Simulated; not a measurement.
# BH4OSi with multiplicity 2: molecular dynamics

Purpose: to follow the molecule's vibrations and see whether its bonds hold. The start is relaxed first. Runs: 150 steps of 0.5 fs under a Langevin thermostat at 700 K; 150 steps of 0.5 fs under a Langevin thermostat at 1500 K. SMILES of the start: B[SiH2][O].

All numbers below are computed with an electronic-structure code (UKS PBE-D4/def2-SVP).

### Step 1. The structure to begin with

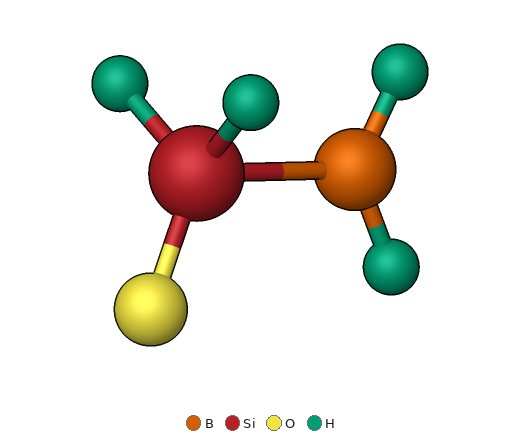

The starting structure, seen from a chosen angle (boron orange, silicon red, oxygen yellow, hydrogen teal).

As a file:

```xyz
7

B    -0.9105    0.2707   -0.6251
Si    0.6960   -0.2755    0.4890
O     0.6961   -1.7799    0.7230
H    -1.6149   -0.5863   -0.9464
H    -1.0407    1.3913   -0.8796
H     0.4433    0.6466    1.6276
H     1.7307    0.3332   -0.3885
```

### Step 2. Preparing the start

Contents of input.yaml:

```yaml
crystal:
  periodic: [false, false, false]
  atoms:
    - { symbol: B, position_ang: [-0.91051, 0.2707, -0.62511] }
    - { symbol: Si, position_ang: [0.69605, -0.27546, 0.48897] }
    - { symbol: O, position_ang: [0.6961, -1.77995, 0.72297] }
    - { symbol: H, position_ang: [-1.61489, -0.58633, -0.94639] }
    - { symbol: H, position_ang: [-1.04069, 1.39127, -0.87955] }
    - { symbol: H, position_ang: [0.44327, 0.64658, 1.62761] }
    - { symbol: H, position_ang: [1.73067, 0.33321, -0.3885] }
magnetization:
  spin_polarized: true
  initial_magnetization: 1
basis:
  gaussian: { orbitals: def2-SVP }
hamiltonian:
  xc: pbe
  dispersion: d4
relax:
  f_tol: 0.02
  max_steps: 40
```

On the command line:

```sh
dft run input.yaml --threads 1 --pin off --max-ram 2048MiB --backend cpu --events-out ev --progress --plain --runs-dir out
```

Log, cut to the lines that bear on the results:

```text
Warning: RAYON_NUM_THREADS=1 ignored (pool sized by the plan → 1); use --threads N
[...]
Functional definition: PBE
[...]
725 factors; their error is unknown
[...]
mean field -10650.72841251 eV, -391.4070498366 hartree, gradient 7.4e-6 eV, S^2 0.754149; 3 other end points of the search recorded, 0 dependent functions left out
[...]
reference -10650.72844488 eV, -391.4070510263 hartree; 16, 15 occupied and 50, 51 virtual orbitals, 725 factors
relax step   1: F+E_penalty+E_count = -10650.83135788 eV  Δ(F+E_penalty+E_count) = +0.000e0 eV  max|allowed force component| = 4.376e0 eV/Å  Δτ_max = 0.0000 Å  (73 SCF iters, accepted)
[...]
relax step   7: F+E_penalty+E_count = -10651.20682990 eV  Δ(F+E_penalty+E_count) = -3.935e-4 eV  max|allowed force component| = 4.718e-2 eV/Å  Δτ_max = 0.0182 Å  (33 SCF iters, accepted)
[...]
relax step   8: F+E_penalty+E_count = -10651.20696768 eV  Δ(F+E_penalty+E_count) = -1.378e-4 eV  max|allowed force component| = 5.793e-3 eV/Å  Δτ_max = 0.0095 Å  (28 SCF iters, accepted)
725 factors; their error is unknown
[...]
mean field -10651.10539622 eV, -391.4209037325 hartree, gradient 1.1e-5 eV, S^2 0.754029; 4 other end points of the search recorded, 0 dependent functions left out
[...]
reference -10651.10542837 eV, -391.4209049139 hartree; 16, 15 occupied and 50, 51 virtual orbitals, 725 factors
Total energy: -10651.20699983 eV, -391.4246375962 hartree
Atom 0 at    -0.955562     0.209430    -0.644159 Å, force     0.001641     0.001418     0.000425 eV/Å
Atom 1 at     0.719493    -0.183999     0.491011 Å, force    -0.001473    -0.005793     0.000547 eV/Å
Atom 2 at     0.625592    -1.807112     0.688123 Å, force     0.001604     0.002669     0.000806 eV/Å
Atom 3 at    -1.728019    -0.639492    -1.023101 Å, force    -0.002906    -0.001590    -0.002046 eV/Å
Atom 4 at    -1.087401     1.393169    -0.899176 Å, force    -0.000239     0.001228     0.000067 eV/Å
Atom 5 at     0.556983     0.677108     1.727344 Å, force     0.002178     0.000752    -0.001691 eV/Å
Atom 6 at     1.868912     0.350917    -0.340043 Å, force    -0.000805     0.001316     0.001892 eV/Å
Dipole moment:    -0.139752     0.473841    -0.164094 e Å
```

Wall time 24 s (1 thread of Arm Neoverse V2, shared host); peak memory 0.16 GiB.

Relaxation path:

```csv
step,energy from step 1 (eV),largest force component (eV/Å)
1,0.0000,4.3762
2,-0.2673,2.3949
3,-0.3582,0.6449
4,-0.3696,0.3015
5,-0.3708,0.1946
6,-0.3751,0.0750
7,-0.3755,0.0472
8,-0.3756,0.0058
```

Step 1 is the start.

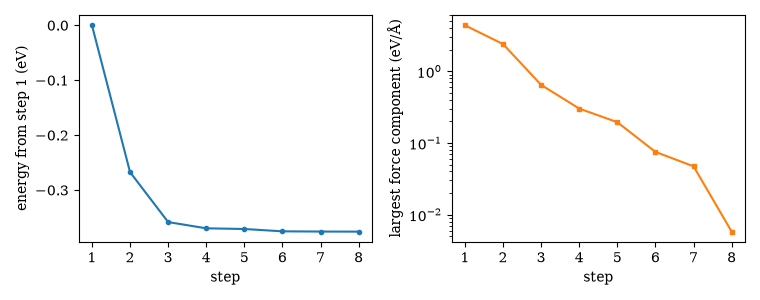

Energy and largest force along the relaxation.

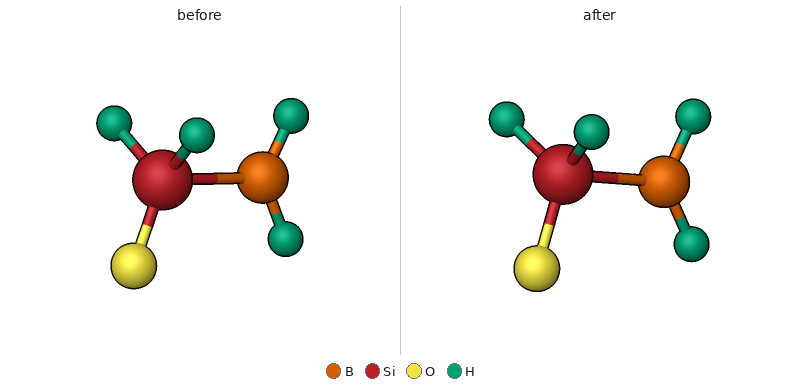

The structure before (left) and after (right), drawn at the same scale.

After: Bond lengths: B1–Si2 2.061 Å, Si2–O3 1.638 Å, B1–H4 1.209 Å, B1–H5 1.218 Å, Si2–H6 1.515 Å, Si2–H7 1.516 Å. Angles: B1–Si2–O3 102.1°, B1–Si2–H6 104.7°, B1–Si2–H7 104.3°, O3–Si2–H6 117.3°, O3–Si2–H7 117.3°, H6–Si2–H7 109.2°, Si2–B1–H4 123.9°, Si2–B1–H5 112.9°, H4–B1–H5 123.2°.

### Step 3. Run 1

150 steps of 0.5 fs under a Langevin thermostat at 700 K, from the relaxed start.

Contents of input.yaml:

```yaml
crystal:
  periodic: [false, false, false]
  atoms:
    - { symbol: B, position_ang: [-0.955562, 0.20943, -0.644159] }
    - { symbol: Si, position_ang: [0.719493, -0.183999, 0.491011] }
    - { symbol: O, position_ang: [0.625592, -1.807112, 0.688123] }
    - { symbol: H, position_ang: [-1.728019, -0.639492, -1.023101] }
    - { symbol: H, position_ang: [-1.087401, 1.393169, -0.899176] }
    - { symbol: H, position_ang: [0.556983, 0.677108, 1.727344] }
    - { symbol: H, position_ang: [1.868912, 0.350917, -0.340043] }
magnetization:
  spin_polarized: true
  initial_magnetization: 1
basis:
  gaussian: { orbitals: def2-SVP }
hamiltonian:
  xc: pbe
  dispersion: d4
md:
  timestep: 0.5
  n_steps: 150
  ensemble: nvt_langevin
  temperature: 700.0
  initial_velocities: maxwell_boltzmann
  seed: 563347
  friction: 0.005
```

On the command line:

```sh
dft run input.yaml --threads 1 --pin off --max-ram 2048MiB --backend cpu --events-out ev --progress --plain --runs-dir out
```

Log, cut to the lines that bear on the results:

```text
Warning: RAYON_NUM_THREADS=1 ignored (pool sized by the plan → 1); use --threads N
[...]
[... 1 set-up line as earlier in the session ...]
[...]
725 factors; their error is unknown
[...]
mean field -10651.10539269 eV, -391.4209036027 hartree, gradient 4.4e-5 eV, S^2 0.754029; 1 other end points of the search recorded, 0 dependent functions left out
[...]
reference -10651.10542462 eV, -391.4209047763 hartree; 16, 15 occupied and 50, 51 virtual orbitals, 725 factors
md step     0: t =     0.00 fs  T =   600.0 K  F+E_penalty+E_count = -10651.20696414 eV  E_kin = 0.542892 eV  (51 SCF iters)
[...]
md step    18: t =     9.00 fs  T =   270.6 K  F+E_penalty+E_count = -10650.99220436 eV  E_kin = 0.244831 eV  (34 SCF iters, 3 dispersion substeps)
[...]
md step    36: t =    18.00 fs  T =   300.6 K  F+E_penalty+E_count = -10651.05119008 eV  E_kin = 0.272034 eV  (34 SCF iters, 3 dispersion substeps)
[...]
md step    54: t =    27.00 fs  T =   260.1 K  F+E_penalty+E_count = -10651.00483912 eV  E_kin = 0.235380 eV  (33 SCF iters, 3 dispersion substeps)
[...]
md step    72: t =    36.00 fs  T =   285.2 K  F+E_penalty+E_count = -10650.97614771 eV  E_kin = 0.258037 eV  (31 SCF iters, 3 dispersion substeps)
md step    73: t =    36.50 fs  T =   285.5 K  F+E_penalty+E_count = -10650.96943681 eV  E_kin = 0.258308 eV  (31 SCF iters, 3 dispersion substeps)
md step    74: t =    37.00 fs  T =   286.8 K  F+E_penalty+E_count = -10650.97209474 eV  E_kin = 0.259540 eV  (31 SCF iters, 3 dispersion substeps)
```

### Step 4. The log goes on: dynamics from the start

Output, continued, cut to the lines that bear on the results:

```text
md step    75: t =    37.50 fs  T =   303.3 K  F+E_penalty+E_count = -10650.98277211 eV  E_kin = 0.274443 eV  (32 SCF iters, 3 dispersion substeps)
[...]
md step    94: t =    47.00 fs  T =   375.7 K  F+E_penalty+E_count = -10651.01753516 eV  E_kin = 0.339931 eV  (32 SCF iters, 3 dispersion substeps)
[...]
md step   113: t =    56.50 fs  T =   579.6 K  F+E_penalty+E_count = -10651.19727731 eV  E_kin = 0.524417 eV  (33 SCF iters, 3 dispersion substeps)
[...]
md step   132: t =    66.00 fs  T =   922.5 K  F+E_penalty+E_count = -10651.62178331 eV  E_kin = 0.834717 eV  (32 SCF iters, 3 dispersion substeps)
[...]
md step   149: t =    74.50 fs  T =   982.6 K  F+E_penalty+E_count = -10651.67142702 eV  E_kin = 0.889040 eV  (31 SCF iters, 3 dispersion substeps)
[...]
md step   150: t =    75.00 fs  T =   916.0 K  F+E_penalty+E_count = -10651.63530144 eV  E_kin = 0.828817 eV  (32 SCF iters, 3 dispersion substeps)
Total energy: -10651.63533298 eV, -391.4403785494 hartree
Atom 0 at    -0.756437     0.530769    -0.650937 Å, force    -0.118510     0.503236    -1.237908 eV/Å
Atom 1 at     0.705195    -0.295316     0.448387 Å, force    -0.683793     3.453118     0.251092 eV/Å
Atom 2 at     0.767054    -1.793589     0.507258 Å, force     0.408414    -3.821170     0.043138 eV/Å
Atom 3 at    -1.397620    -0.169995    -1.487318 Å, force     0.348412     0.437086     0.977491 eV/Å
Atom 4 at     0.107674     1.246724    -1.354514 Å, force    -0.675632    -0.470979     1.093325 eV/Å
Atom 5 at    -1.287321     0.916803     0.472929 Å, force     0.555682    -0.292147    -0.954692 eV/Å
Atom 6 at     1.371654     0.515601     1.530068 Å, force     0.165428     0.190856    -0.172446 eV/Å
Dipole moment:     0.246304     0.452120     0.164971 e Å
```

It took 5.6 min on 1 thread of Arm Neoverse V2, shared host; peak memory 0.14 GiB.

### Step 5. The trajectory

The trajectory, every 8 steps (energies from step 0):

```csv
time (fs),T (K),potential energy change (meV/atom)
0.0,600,0.0
4.0,418,17.1
8.0,343,26.5
12.0,353,22.4
16.0,303,22.3
20.0,303,25.1
24.0,203,34.7
28.0,224,34.1
32.0,372,15.9
36.0,285,33.0
40.0,362,22.9
44.0,262,43.9
48.0,391,21.8
52.0,563,8.2
56.0,542,6.2
60.0,693,-24.9
64.0,821,-45.9
68.0,1056,-73.7
72.0,1116,-79.2
75.0,916,-61.2
```

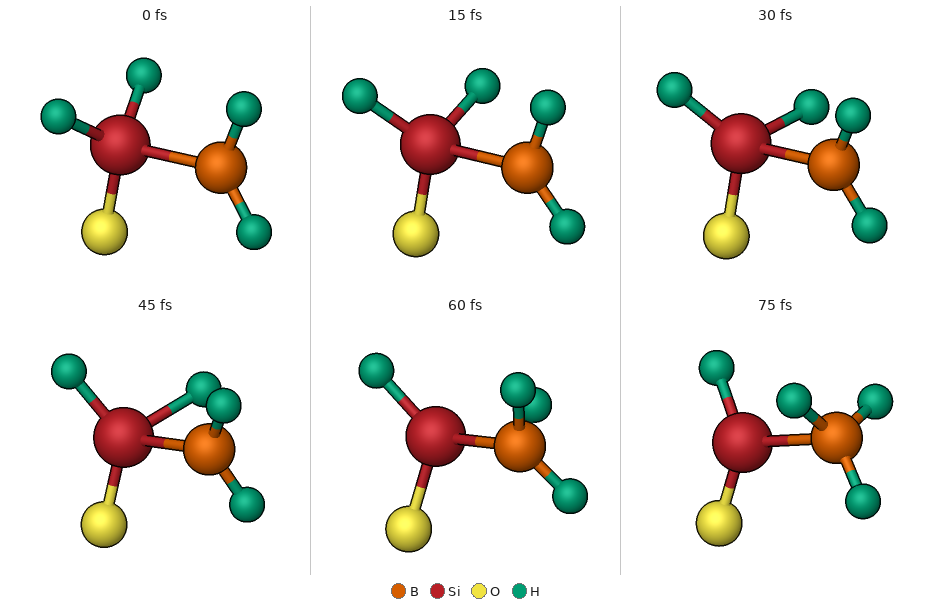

The system at six times, viewed from a free direction. Sticks join atoms within a bonding distance in each frame.

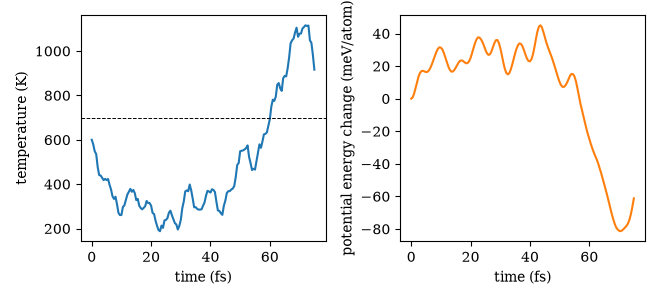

Traces against time; each panel has its own scale. The dashed line is the set temperature.

Bonds that form or break, judged by distance (formed within 1.15 times the sum of covalent radii and held on average over 12 fs, broken when stretched by half; pairs already stretched at the start don't count as bonds):

| time (fs) | bond | event |
| --- | --- | --- |
| 64.0 | B1–H6 | forms |
| 68.0 | Si2–H6 | breaks |

(Continued in part 2 of 2.)
